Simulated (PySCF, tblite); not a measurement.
# MnN₂H₄ (sextet): changes of charge, part 2 of 4

tblite 0.8.0 and PySCF 2.14.0. Atoms count from 0. Earlier steps stand in the parts before.

## Step 9: Relaxing the molecule at BP86-D3(BJ)/ma-def2-SVP

This step treats MnN₂H₄− (quintet).

Job settings and geometry (Å):

```
{"job": {"xc": "BP86", "basis": "ma-def2-SVP", "d3": "d3bj", "grid": 1, "kind": "geom"}, "charge": -1, "multiplicity": 5}
Mn     0.441456    -0.584646    -0.032176
N      0.002365     0.001793     1.818241
H     -0.539503     0.723475     2.293194
H      0.414859    -0.543376     2.583217
N     -0.047649     0.068005    -1.847248
H      0.342786    -0.451263    -2.641076
H     -0.600968     0.805637    -2.282515
```

Standard output:

```text
step   0  E = -1262.89786315  max force = 0.026159
step   1  E = -1262.90916814  max force = 0.012113
step   2  E = -1262.91115776  max force = 0.008229
step   3  E = -1262.91344775  max force = 0.002338
step   4  E = -1262.91383617  max force = 0.001918
step   5  E = -1262.91418162  max force = 0.003054
step   6  E = -1262.91433814  max force = 0.002073
step   7  E = -1262.91440312  max force = 0.000715
step   8  E = -1262.91441299  max force = 0.000217
optimisation converged
```

It took 79 s on 1 thread of Arm Neoverse V2, shared host.

Step by step:

```
step  energy from step 0 (eV)  largest force component (eV/Å)
   0                   0.0000                          1.3452
   1                  -0.3076                          0.6229
   2                  -0.3618                          0.4232
   3                  -0.4241                          0.1202
   4                  -0.4346                          0.0986
   5                  -0.4440                          0.1570
   6                  -0.4483                          0.1066
   7                  -0.4501                          0.0368
   8                  -0.4503                          0.0112
```

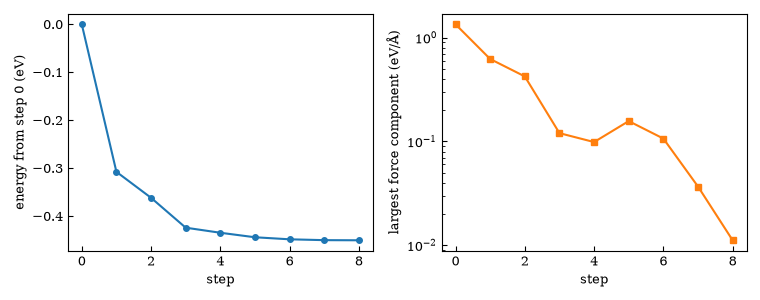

Energy and force, step by step.

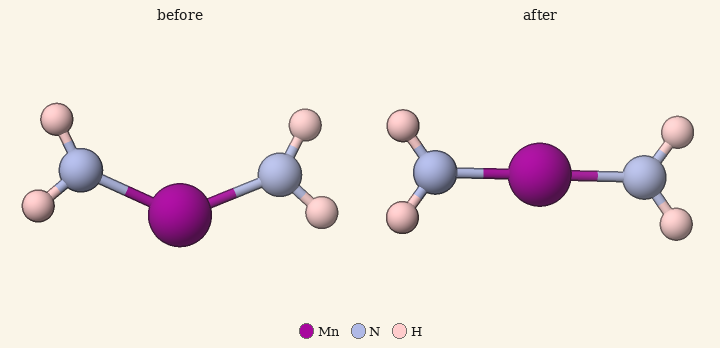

The geometry before (left) and after (right).

Distances of close pairs at the start and the end, largest changes first:

```
  bond  before (Å)  after (Å)  change (Å)
Mn0–N1       1.990      1.926      -0.064
Mn0–N4       1.990      1.926      -0.064
 N4–H6       1.020      1.027      +0.008
 N1–H2       1.020      1.027      +0.007
 N4–H5       1.026      1.027      +0.001
 N1–H3       1.026      1.027      +0.001
```

The end geometry stands in the next job.

| at the end point | value |
| --- | --- |
| point group (found at 0.08 Å tolerance) | D2h |
| rotational constants (GHz, main isotopes) | 180.4, 3.900, 3.818 |
| ⟨S²⟩ | 6.285 |

## Step 10: Single point (MnN₂H₄ (sextet)): PBE0-D3(BJ)/ma-def2-SVP

Geometry: BP86-D3(BJ)/ma-def2-SVP, that of another charge or spin state.

Job settings and geometry (Å):

```
{"job": {"kind": "sp", "xc": "PBE0", "basis": "ma-def2-SVP", "d3": "d3bj", "grid": 2}, "charge": 0, "multiplicity": 6}
Mn    -0.003861     0.003430    -0.015393
N      0.023987    -0.032807     1.909816
H     -0.474520     0.617730     2.529213
H      0.551152    -0.695766     2.490876
N     -0.027915     0.032012    -1.940746
H      0.463919    -0.625128    -2.558280
H     -0.519553     0.720232    -2.523906
```

Standard output:

```text
coarse grid: 27584 points
cycle   1  E = -1252.9454970969  dE =  8.020e+00  |g| = 2.684e+00  |ddm| = 1.954e+01
cycle   2  E = -1229.7948767006  dE =  2.315e+01  |g| = 5.501e+00  |ddm| = 2.460e+01
cycle   3  E = -1249.9150691552  dE = -2.012e+01  |g| = 4.199e+00  |ddm| = 1.983e+01
cycle   4  E = -1251.7912585664  dE = -1.876e+00  |g| = 4.112e+00  |ddm| = 8.318e-01
cycle   5  E = -1251.2786151021  dE =  5.126e-01  |g| = 4.142e+00  |ddm| = 3.910e-01
cycle   6  E = -1251.2470646123  dE =  3.155e-02  |g| = 4.141e+00  |ddm| = 1.602e-01
cycle   7  E = -1251.2278878241  dE =  1.918e-02  |g| = 4.156e+00  |ddm| = 4.319e-01
cycle   8  E = -1251.2097183196  dE =  1.817e-02  |g| = 4.155e+00  |ddm| = 2.754e-01
cycle   9  E = -1251.4487919611  dE = -2.391e-01  |g| = 4.160e+00  |ddm| = 9.865e-01
cycle  10  E = -1173.1582375054  dE =  7.829e+01  |g| = 5.428e+00  |ddm| = 2.540e+01
cycle  11  E = -1244.6012273810  dE = -7.144e+01  |g| = 4.854e+00  |ddm| = 2.603e+01
...
cycle  39  E = -1262.3096047876  dE = -6.186e-02  |g| = 3.262e-01  |ddm| = 2.645e-01
cycle  40  E = -1262.3203220098  dE = -1.072e-02  |g| = 3.086e-01  |ddm| = 1.794e-01
cycle  41  E = -1262.3780574050  dE = -5.774e-02  |g| = 6.401e-02  |ddm| = 3.038e-01
cycle  42  E = -1262.3822840380  dE = -4.227e-03  |g| = 2.106e-02  |ddm| = 1.543e-01
cycle  43  E = -1262.3825946121  dE = -3.106e-04  |g| = 9.151e-03  |ddm| = 5.291e-02
cycle  44  E = -1262.3826923577  dE = -9.775e-05  |g| = 2.428e-03  |ddm| = 2.879e-02
cycle  45  E = -1262.3827028977  dE = -1.054e-05  |g| = 7.115e-04  |ddm| = 6.959e-03
cycle  46  E = -1262.3827037103  dE = -8.126e-07  |g| = 2.343e-04  |ddm| = 2.012e-03
cycle  47  E = -1262.3827037678  dE = -5.753e-08  |g| = 7.384e-05  |ddm| = 6.974e-04
cycle  48  E = -1262.3827037726  dE = -4.716e-09  |g| = 3.471e-05  |ddm| = 1.372e-04
converged SCF energy = -1262.3827037726
```

It took 50 s on 1 thread of Arm Neoverse V2, shared host.

## Step 11: Single point (MnN₂H₄− (quintet)): PBE0-D3(BJ)/ma-def2-SVP

Geometry: BP86-D3(BJ)/ma-def2-SVP.

Settings changed since step 10:

```diff
@@ -1,2 +1,2 @@
-{"job": {"kind": "sp", "xc": "PBE0", "basis": "ma-def2-SVP", "d3": "d3bj", "grid": 2}, "charge": 0, "multiplicity": 6}
+{"job": {"kind": "sp", "xc": "PBE0", "basis": "ma-def2-SVP", "d3": "d3bj", "grid": 2}, "charge": -1, "multiplicity": 5}
 Mn    -0.003861     0.003430    -0.015393
```

Standard output:

```text
coarse grid: 27584 points
cycle   1  E = -1253.1257821668  dE =  7.840e+00  |g| = 2.693e+00  |ddm| = 1.956e+01
cycle   2  E = -1228.2841927215  dE =  2.484e+01  |g| = 5.618e+00  |ddm| = 2.485e+01
cycle   3  E = -1250.1166731904  dE = -2.183e+01  |g| = 4.190e+00  |ddm| = 2.014e+01
cycle   4  E = -1252.1944796903  dE = -2.078e+00  |g| = 4.120e+00  |ddm| = 9.353e-01
cycle   5  E = -1251.5060947662  dE =  6.884e-01  |g| = 4.166e+00  |ddm| = 7.242e-01
cycle   6  E = -1251.6014606467  dE = -9.537e-02  |g| = 4.155e+00  |ddm| = 5.453e-01
cycle   7  E = -1251.7901230497  dE = -1.887e-01  |g| = 4.161e+00  |ddm| = 9.413e-01
cycle   8  E = -1251.5736821164  dE =  2.164e-01  |g| = 4.166e+00  |ddm| = 6.223e-01
cycle   9  E = -1251.5579559136  dE =  1.573e-02  |g| = 4.161e+00  |ddm| = 8.576e-02
cycle  10  E = -1174.1680726059  dE =  7.739e+01  |g| = 5.102e+00  |ddm| = 1.116e+02
cycle  11  E = -1241.4169997109  dE = -6.725e+01  |g| = 5.033e+00  |ddm| = 1.101e+02
...
cycle  45  E = -1262.3701046316  dE = -4.510e-02  |g| = 1.760e-01  |ddm| = 1.263e+00
cycle  46  E = -1262.3890906002  dE = -1.899e-02  |g| = 5.930e-02  |ddm| = 1.232e+00
cycle  47  E = -1262.3926654713  dE = -3.575e-03  |g| = 1.999e-02  |ddm| = 7.116e-01
cycle  48  E = -1262.3933431786  dE = -6.777e-04  |g| = 3.289e-02  |ddm| = 6.463e-01
cycle  49  E = -1262.3938864041  dE = -5.432e-04  |g| = 1.328e-02  |ddm| = 5.029e-02
cycle  50  E = -1262.3941316886  dE = -2.453e-04  |g| = 1.325e-03  |ddm| = 2.669e-01
cycle  51  E = -1262.3941337490  dE = -2.060e-06  |g| = 1.038e-03  |ddm| = 2.605e-02
cycle  52  E = -1262.3941345204  dE = -7.714e-07  |g| = 1.272e-04  |ddm| = 1.025e-02
cycle  53  E = -1262.3941345593  dE = -3.894e-08  |g| = 4.442e-05  |ddm| = 4.007e-03
cycle  54  E = -1262.3941345634  dE = -4.096e-09  |g| = 1.534e-05  |ddm| = 5.636e-04
converged SCF energy = -1262.3941345634
```

It took 52 s on 1 thread of Arm Neoverse V2, shared host.

## Step 12: Single point (MnN2H4 (sextet)): PBE0-D3(BJ)/ma-def2-SVP in water

Geometry: BP86-D3(BJ)/ma-def2-SVP.

Job settings and geometry (Å):

```
{"job": {"kind": "sp", "xc": "PBE0", "basis": "ma-def2-SVP", "d3": "d3bj", "grid": 2, "solvent": "water"}, "charge": 0, "multiplicity": 6}
Mn     0.021953    -0.025001    -0.008461
N      0.040903    -0.018561     1.880767
H     -0.765348     0.146595     2.495992
H      0.859415    -0.175768     2.481905
N     -0.032538     0.016884    -1.896528
H     -0.208235    -0.781666    -2.518898
H      0.090528     0.847334    -2.488986
```

Standard output:

```text
final grid: 56728 points
cycle   1  E = -1262.3959707972  dE = -3.830e-04  |g| = 1.405e-02  |ddm| = 1.034e-01
cycle   2  E = -1262.3958206625  dE =  1.501e-04  |g| = 2.367e-02  |ddm| = 3.501e-02
cycle   3  E = -1262.3960719648  dE = -2.513e-04  |g| = 8.353e-04  |ddm| = 2.141e-02
cycle   4  E = -1262.3960727310  dE = -7.662e-07  |g| = 5.979e-04  |ddm| = 3.157e-03
cycle   5  E = -1262.3960729388  dE = -2.079e-07  |g| = 1.756e-04  |ddm| = 1.215e-03
cycle   6  E = -1262.3960729643  dE = -2.548e-08  |g| = 3.280e-05  |ddm| = 4.754e-04
cycle   7  E = -1262.3960729670  dE = -2.706e-09  |g| = 8.056e-06  |ddm| = 1.389e-04
converged SCF energy = -1262.3960729670
```

Wall time 2.5 s (1 thread of Arm Neoverse V2, shared host).

## Step 13: Single point (MnN₂H₄− (quintet)): PBE0-D3(BJ)/ma-def2-SVP in water

Geometry: BP86-D3(BJ)/ma-def2-SVP.

Job settings and geometry (Å):

```
{"job": {"kind": "sp", "xc": "PBE0", "basis": "ma-def2-SVP", "d3": "d3bj", "grid": 2, "solvent": "water"}, "charge": -1, "multiplicity": 5}
Mn    -0.003861     0.003430    -0.015393
N      0.023987    -0.032807     1.909816
H     -0.474520     0.617730     2.529213
H      0.551152    -0.695766     2.490876
N     -0.027915     0.032012    -1.940746
H      0.463919    -0.625128    -2.558280
H     -0.519553     0.720232    -2.523906
```

Standard output:

```text
final grid: 56728 points
cycle   1  E = -1262.4753342035  dE = -1.062e-02  |g| = 7.592e-02  |ddm| = 9.478e-01
cycle   2  E = -1262.4686791027  dE =  6.655e-03  |g| = 1.481e-01  |ddm| = 5.511e-01
cycle   3  E = -1262.4796216077  dE = -1.094e-02  |g| = 1.149e-02  |ddm| = 2.831e-01
cycle   4  E = -1262.4797425150  dE = -1.209e-04  |g| = 7.525e-03  |ddm| = 3.667e-02
cycle   5  E = -1262.4798284530  dE = -8.594e-05  |g| = 3.423e-03  |ddm| = 3.709e-02
cycle   6  E = -1262.4798545311  dE = -2.608e-05  |g| = 1.030e-03  |ddm| = 2.579e-02
cycle   7  E = -1262.4798586945  dE = -4.163e-06  |g| = 2.493e-04  |ddm| = 1.546e-02
cycle   8  E = -1262.4798588094  dE = -1.150e-07  |g| = 3.177e-05  |ddm| = 2.756e-03
cycle   9  E = -1262.4798588111  dE = -1.636e-09  |g| = 8.528e-06  |ddm| = 4.208e-04
converged SCF energy = -1262.4798588111
```

Wall time 3 s (1 thread of Arm Neoverse V2, shared host).

## Step 14: Single point (MnN₂H₄−): PBE0-D3(BJ)/ma-def2-SVP

Geometry: BP86-D3(BJ)/ma-def2-SVP, that of another charge or spin state.

Job settings and geometry (Å):

```
{"job": {"kind": "sp", "xc": "PBE0", "basis": "ma-def2-SVP", "d3": "d3bj", "grid": 2}, "charge": -1, "multiplicity": 7}
Mn     0.021953    -0.025001    -0.008461
N      0.040903    -0.018561     1.880767
H     -0.765348     0.146595     2.495992
H      0.859415    -0.175768     2.481905
N     -0.032538     0.016884    -1.896528
H     -0.208235    -0.781666    -2.518898
H      0.090528     0.847334    -2.488986
```

Standard output:

```text
coarse grid: 27584 points
cycle   1  E = -1253.0714494983  dE =  7.920e+00  |g| = 2.719e+00  |ddm| = 2.116e+01
cycle   2  E = -1227.3348586591  dE =  2.574e+01  |g| = 5.569e+00  |ddm| = 2.617e+01
cycle   3  E = -1249.8814096385  dE = -2.255e+01  |g| = 4.253e+00  |ddm| = 2.067e+01
cycle   4  E = -1252.2804147100  dE = -2.399e+00  |g| = 4.126e+00  |ddm| = 2.036e+00
cycle   5  E = -1251.3341188039  dE =  9.463e-01  |g| = 4.200e+00  |ddm| = 7.507e-01
cycle   6  E = -1251.3335066633  dE =  6.121e-04  |g| = 4.199e+00  |ddm| = 8.712e-01
cycle   7  E = -1251.4097125507  dE = -7.621e-02  |g| = 4.193e+00  |ddm| = 2.937e-01
cycle   8  E = -1251.3410279454  dE =  6.868e-02  |g| = 4.197e+00  |ddm| = 7.280e-02
cycle   9  E = -1251.3632803182  dE = -2.225e-02  |g| = 4.195e+00  |ddm| = 2.542e-01
cycle  10  E = -1183.7406976045  dE =  6.762e+01  |g| = 6.913e+00  |ddm| = 3.185e+01
cycle  11  E = -1254.0062617804  dE = -7.027e+01  |g| = 3.988e+00  |ddm| = 3.210e+01
cycle  12  E = -1253.6236748845  dE =  3.826e-01  |g| = 3.998e+00  |ddm| = 1.362e+00
cycle  13  E = -1255.9016779621  dE = -2.278e+00  |g| = 3.470e+00  |ddm| = 1.197e+00
cycle  14  E = -1261.9947183997  dE = -6.093e+00  |g| = 8.698e-01  |ddm| = 3.563e+00
cycle  15  E = -1262.0701954889  dE = -7.548e-02  |g| = 7.712e-01  |ddm| = 3.836e+00
cycle  16  E = -1262.3592543767  dE = -2.891e-01  |g| = 2.063e-01  |ddm| = 2.178e+00
cycle  17  E = -1262.3788699700  dE = -1.962e-02  |g| = 7.482e-02  |ddm| = 6.784e-01
cycle  18  E = -1262.3809158085  dE = -2.046e-03  |g| = 4.841e-02  |ddm| = 2.585e-01
cycle  19  E = -1262.3819598977  dE = -1.044e-03  |g| = 6.717e-03  |ddm| = 6.614e-02
cycle  20  E = -1262.3819878752  dE = -2.798e-05  |g| = 1.782e-03  |ddm| = 4.996e-02
cycle  21  E = -1262.3819927848  dE = -4.910e-06  |g| = 6.989e-04  |ddm| = 1.901e-02
final grid: 56728 points
cycle  22  E = -1262.3821535461  dE = -1.581e-06  |g| = 5.168e-04  |ddm| = 4.998e-02
cycle  23  E = -1262.3821536238  dE = -7.766e-08  |g| = 7.592e-04  |ddm| = 1.568e-02
cycle  24  E = -1262.3821538855  dE = -2.617e-07  |g| = 1.253e-04  |ddm| = 1.742e-03
cycle  25  E = -1262.3821539155  dE = -2.995e-08  |g| = 7.291e-05  |ddm| = 3.991e-03
cycle  26  E = -1262.3821539213  dE = -5.833e-09  |g| = 3.222e-05  |ddm| = 1.799e-03
converged SCF energy = -1262.3821539213
```

Run time: 30 s. Hardware: 1 thread of Arm Neoverse V2, shared host.

## Step 15: Relaxing the molecule with GFN2-xTB

This step treats MnN2H4−.

Job settings and geometry (Å):

```
{"job": {"kind": "relax", "xc": "GFN2-xTB", "basis": "xTB"}, "charge": -1, "multiplicity": 7}
Mn     0.038200    -0.031100    -0.013700
N      0.030200    -0.009900     1.857800
H     -0.747900     0.139000     2.499200
H      0.856900    -0.161100     2.461300
N     -0.035800     0.013000    -1.885200
H     -0.219200    -0.783400    -2.527700
H      0.091000     0.853200    -2.500000
```

Standard output:

```text
step      E/eV     max force
  0    -285.92934    2.517
  1    -286.03835    0.789
  2    -286.09408    0.936
  3    -286.19157    0.995
  4    -286.26293    0.750
  5    -286.30196    0.537
  6    -286.32854    0.465
  7    -286.34318    0.316
  8    -286.34894    0.199
  9    -286.35059    0.210
 10    -286.35231    0.223
 11    -286.35901    0.448
 12    -286.38759    1.584
 13    -286.40853    3.101
 14    -286.46320    3.100
 15    -286.41479    1.756
 16    -286.49388    2.799
 17    -286.60000    3.895
 18    -286.58886    5.320
 19    -286.70414    4.211
 20    -286.80882    2.239
 21    -286.94387    0.662
 22    -287.01611    0.623
 23    -287.04462    0.634
 24    -287.08324    0.547
 25    -287.10633    0.431
 26    -287.12818    0.436
 27    -287.16679    0.655
 28    -287.23586    1.307
 29    -287.28750    1.083
 30    -287.33182    0.499
 31    -287.34855    0.844
 32    -287.37421    0.857
 33    -287.39436    0.439
 34    -287.41933    0.441
 35    -287.42728    0.460
 36    -287.43683    0.261
 37    -287.44180    0.227
 38    -287.44700    0.199
 39    -287.45138    0.250
 40    -287.45769    0.275
 41    -287.46489    0.256
 42    -287.47978    0.335
 43    -287.49715    0.470
 44    -287.51488    0.969
 45    -287.55101    0.710
 46    -287.61293    0.826
 47    -287.54356    1.126
 48    -287.65342    0.688
 49    -287.67174    0.547
 50    -287.70223    0.394
 51    -287.72178    0.460
 52    -287.72380    0.690
 53    -287.73081    0.287
 54    -287.73596    0.251
 55    -287.74770    0.356
 56    -287.75521    0.401
 57    -287.75978    0.303
 58    -287.76277    0.161
 59    -287.76490    0.181
 60    -287.76874    0.214
 61    -287.77470    0.309
 62    -287.78276    0.467
 63    -287.78994    0.309
 64    -287.79444    0.195
 65    -287.79590    0.146
 66    -287.79655    0.072
 67    -287.79688    0.069
 68    -287.79730    0.075
 69    -287.79765    0.081
 70    -287.79815    0.082
 71    -287.79842    0.030
 72    -287.79850    0.009
```

Step by step: (not every step is listed)

| step | energy from step 0 (eV) | largest force (eV/Å) |
| --- | --- | --- |
| 0 | 0.0000 | 2.5171 |
| 1 | -0.1090 | 0.7889 |
| 2 | -0.1647 | 0.9357 |
| 3 | -0.2622 | 0.9950 |
| 4 | -0.3336 | 0.7501 |
| 5 | -0.3726 | 0.5371 |
| 6 | -0.3992 | 0.4653 |
| 7 | -0.4138 | 0.3157 |
| 8 | -0.4196 | 0.1990 |
| 13 | -0.4792 | 3.1011 |
| 18 | -0.6595 | 5.3201 |
| 23 | -1.1153 | 0.6343 |
| 28 | -1.3065 | 1.3069 |
| 33 | -1.4650 | 0.4386 |
| 38 | -1.5177 | 0.1994 |
| 43 | -1.5678 | 0.4699 |
| 48 | -1.7241 | 0.6877 |
| 53 | -1.8015 | 0.2867 |
| 58 | -1.8334 | 0.1613 |
| 63 | -1.8606 | 0.3086 |
| 67 | -1.8675 | 0.0687 |
| 68 | -1.8680 | 0.0751 |
| 69 | -1.8683 | 0.0815 |
| 70 | -1.8688 | 0.0817 |
| 71 | -1.8691 | 0.0302 |
| 72 | -1.8692 | 0.0095 |

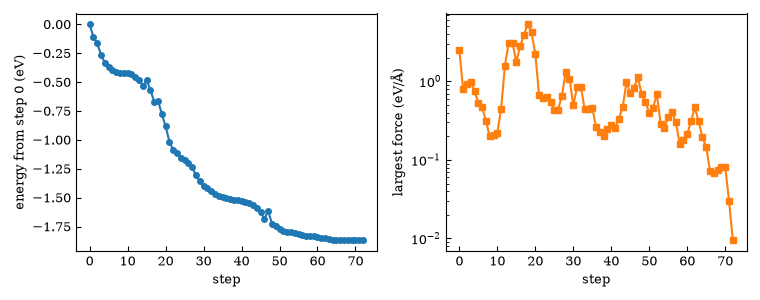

Energy and largest force along the relaxation.

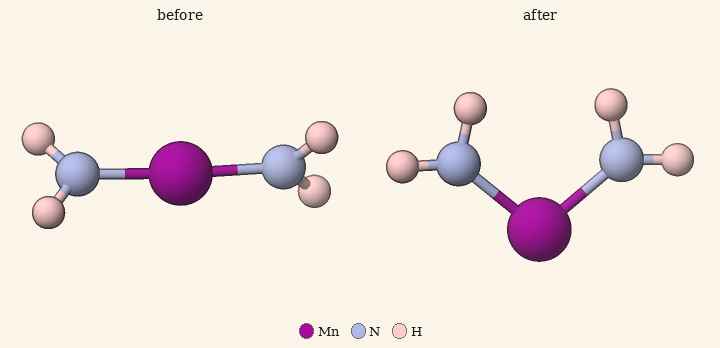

Before and after, at one scale.

Distances of close pairs at the start and the end, largest changes first:

| bond | before (Å) | after (Å) | change (Å) |
| --- | --- | --- | --- |
| Mn0–N1 | 1.872 | 1.944 | +0.072 |
| Mn0–N4 | 1.873 | 1.943 | +0.070 |
| N4–H5 | 1.040 | 1.022 | -0.017 |
| N4–H6 | 1.049 | 1.032 | -0.017 |
| N1–H2 | 1.019 | 1.032 | +0.012 |
| N1–H3 | 1.035 | 1.022 | -0.012 |

The next job starts from the end point, and lists it.

## Step 16: Vibrational analysis with GFN2-xTB

Job settings and geometry (Å):

```
{"job": {"kind": "ir", "xc": "GFN2-xTB", "basis": "xTB"}, "charge": -1, "multiplicity": 7}
Mn     0.728254    -1.129344    -0.010877
N      0.126047    -0.034904     1.478005
H     -0.428166     0.809265     1.266747
H      0.187165    -0.021659     2.498450
N     -0.010539    -0.135013    -1.507987
H     -0.045791    -0.193258    -2.528118
H     -0.543623     0.724539    -1.304584
```

Standard output:

```text
mode    cm-1     km/mol
  1     171.0      0.34
  2     349.8     54.21
  3     358.4    889.41
  4     457.9      0.22
  5     467.7    152.98
  6     474.0     22.02
  7     534.5     84.31
  8     633.0      0.01
  9     657.4    432.73
 10    1619.6      1.75
 11    1633.8      7.39
 12    3111.1    343.90
 13    3114.5      3.56
 14    3301.3    169.06
 15    3307.4      1.22
ZPE 120.772  H(298)-E 137.385  G(298)-E 44.639 kJ/mol  S 311.07 J/(mol K)
```

The strongest bands and the atoms that carry them (share of the mass-weighted mode):

| cm⁻¹ | km/mol | atoms |
| --- | --- | --- |
| 350 | 54.2 | N1 27 %, N4 27 %, Mn0 17 %, H2 12 % |
| 358 | 889.4 | H3 27 %, H5 27 %, H2 22 %, H6 22 % |
| 468 | 153.0 | H3 21 %, H5 20 %, N1 13 %, H6 12 % |
| 474 | 22.0 | N4 34 %, N1 33 %, Mn0 19 % |
| 534 | 84.3 | H6 19 %, H2 19 %, H5 16 %, H3 16 % |
| 657 | 432.7 | H3 21 %, H5 20 %, H2 18 %, H6 18 % |
| 3111 | 343.9 | H2 47 %, H6 47 % |
| 3301 | 169.1 | H5 51 %, H3 43 % |

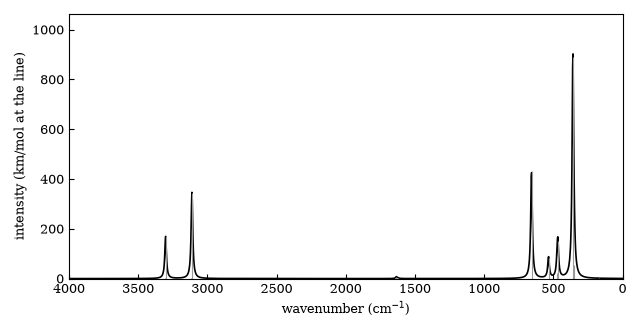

The infrared spectrum from these modes, unscaled. Lines are broadened to a width of 14 cm⁻¹ (Lorentzian).

[end of part 2 of 4]
